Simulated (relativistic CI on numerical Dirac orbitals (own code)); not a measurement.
```
atom Rh  Z=45  charge=3  electrons=42
nucleus A=103  rms_radius_fm=4.4945
hamiltonian dirac-coulomb  breit=on  qed=on  c_scale=1
orbitals kli  potential=per-configuration
slater_scale 0.7
correlation none
mixing on
configurations
  [Kr] 4d6
  [Ne] 3s2 3p5 3d10 4s2 4p6 4d7
end
absorption M2,3 T=80 lorentz=3.0 gauss=0.4
crystal_field D4h 10Dq=25100 Ds=-860 Dt=-230
```

Multiplet model: relativistic Dirac–Coulomb–Breit theory, one configuration a step, Slater integrals scaled by 0.7, 80 K, Voigt broadening (Lorentzian 3 eV, Gaussian 0.4 eV full widths), computed with a radial Dirac CI code.

The M₂,₃ X-ray absorption spectrum that results, with the strongest transitions as sticks:

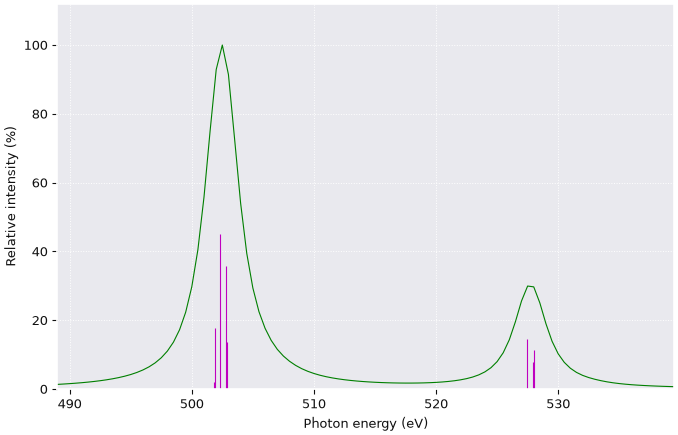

The main maxima lie at 502.5 eV (100) and 527.7 eV (30), heights in % of the largest; the centroid is at 508.3 eV. The lower edge holds 0.77 of the intensity (branching ratio, edges parted at 519 eV), and the core spin-orbit splitting of the orbitals is 25.3 eV. The ground state has S = 0.05.

Known limits: free-ion energies, so absolute edge positions are off by a few eV from solids.
